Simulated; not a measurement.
# Se on Al(100): the work function

The potential energy of an electron, averaged over planes parallel to the surface, for a clean slab of Al(100) and one with Se on its upper face (PBE). Zero is each slab's Fermi level.

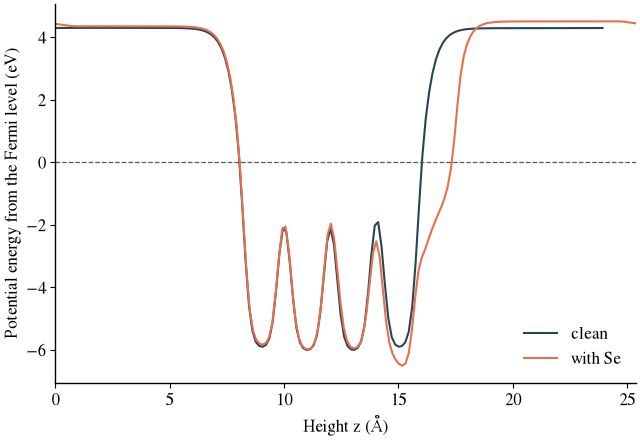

There is one Se atom to 16.4 Å² of surface. Se raises the work function of the covered face from 4.29 to 4.51 eV; the bare lower face of the same slab stays at 4.35 eV. A rise means that the layer carries a dipole with its negative end outwards, of 0.02 e Å for each adsorbate. The slopes at the cell's edges are the counter-step of the dipole correction.

Unless a measurement is named, the values are calculated.

What the underlying runs cost (PBE, cutoff 420 eV), all on 4 threads of Arm Neoverse N1, shared host:

| run | formula | atoms | k-mesh | wall time |
| --- | --- | --- | --- | --- |
| relaxation of atoms | Al | 4 | 12×12×1 | 6.1 s |
| relaxation of atoms and DOS | Al8Se | 18 | 6×6×1 | 94 s |
